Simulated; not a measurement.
# Atomic motion in the optical modes of Li₃ClO

Li₃ClO in the cubic space group Pm3̄m, with a = 3.769 Å. Drawn are three of the zone-centre modes. The arrows give direction and relative size of each atom's displacement. Modes computed with LDA by linear response (a plane-wave cutoff of 980 eV and 6 × 6 × 6 k-points), at the computed lattice constants.

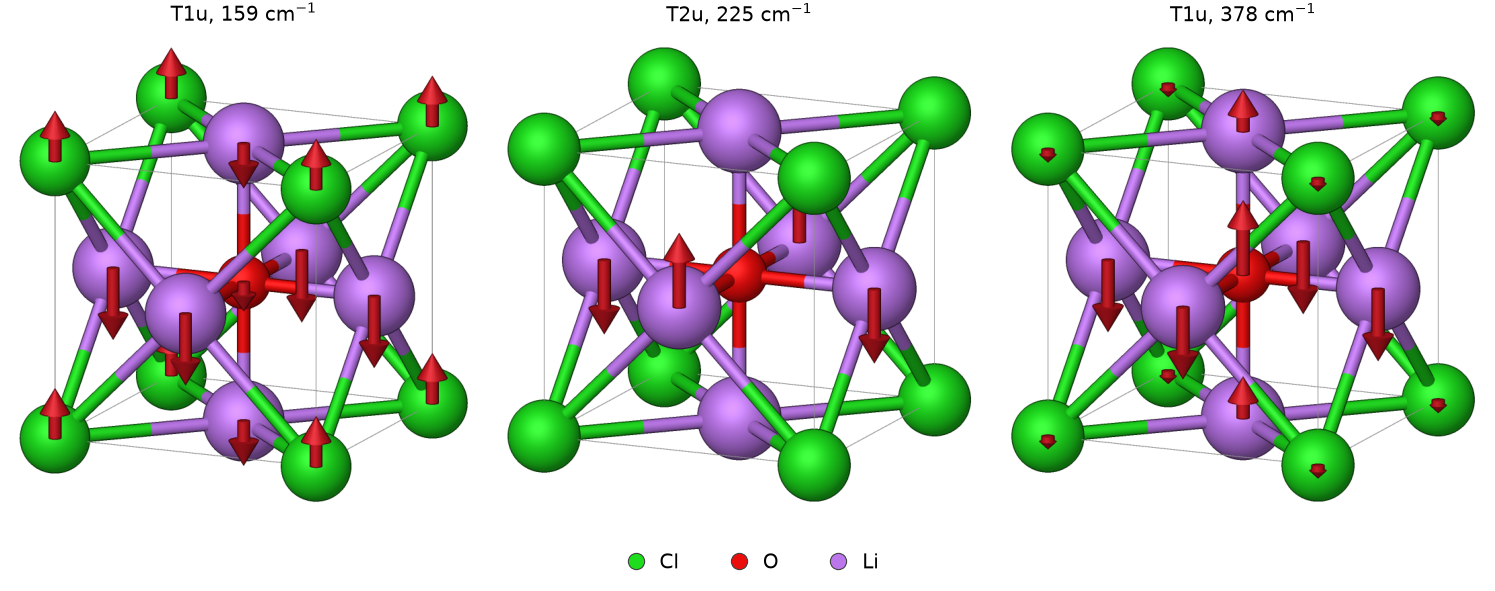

The T1u mode at 159 cm⁻¹ is threefold, so the motion can also point elsewhere; in it Cl has 47 % of the kinetic energy. It absorbs infrared light. The T2u mode at 225 cm⁻¹ is threefold, so the motion can also point elsewhere; in it the Cl atom and the O atom stay at rest and the Li atoms move. It absorbs no infrared light. The T1u mode at 378 cm⁻¹ is threefold, so the motion can also point elsewhere; in it O has 49 % of the kinetic energy. It absorbs infrared light. For polar vibrations these are the transverse frequencies; the longitudinal partner, which the crystal's own electric field lifts, lies higher.

Run time: 31 s on 4 threads of Arm Neoverse V1, shared host (DFPT phonons, LDA, Li3ClO, 5 atoms, k-mesh 6×6×6, cutoff 979.6 eV).
